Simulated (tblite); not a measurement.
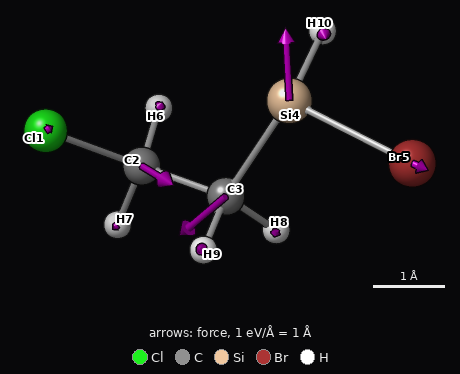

Starting geometry of C2H5BrClSi (multiplicity 2) with the computed forces as purple arrows. The picture is a ball-and-stick view, seen at a tilt.

Level of theory: GFN2-xTB geometry optimisation, gas phase (tblite 0.8.0). 

Is this structure relaxed? If not, where do the atoms go?

It isn't relaxed: the largest force vector, on C3, is 1.10 eV/Å. The final displacements have little in common with the starting forces (cosine between the two patterns 0.11). Cl1 moves most after the best rigid fit: 0.58 Å. By element the largest moves are Cl 0.58 Å, H 0.50 Å, Br 0.26 Å, Si 0.22 Å, C 0.14 Å. Near-neighbour distances that change, for instance: Cl1–Si4 3.580 → 3.076 Å, C3–Si4 1.861 → 1.908 Å, Si4–Br5 2.218 → 2.251 Å, C2–C3 1.540 → 1.511 Å. Bond angles that change, for instance: C2–C3–Si4 116.1° → 109.4°, Br5–Si4–H10 108.9° → 104.6°, Si4–C3–H8 106.9° → 110.9°. Among other motions, groups turn about C2–C3 by about 20°. Over 70 geometry steps the energy falls by 2.37 kcal/mol. Cost: 0.31 s on 1 thread of Arm Neoverse V2, with other jobs on the host.
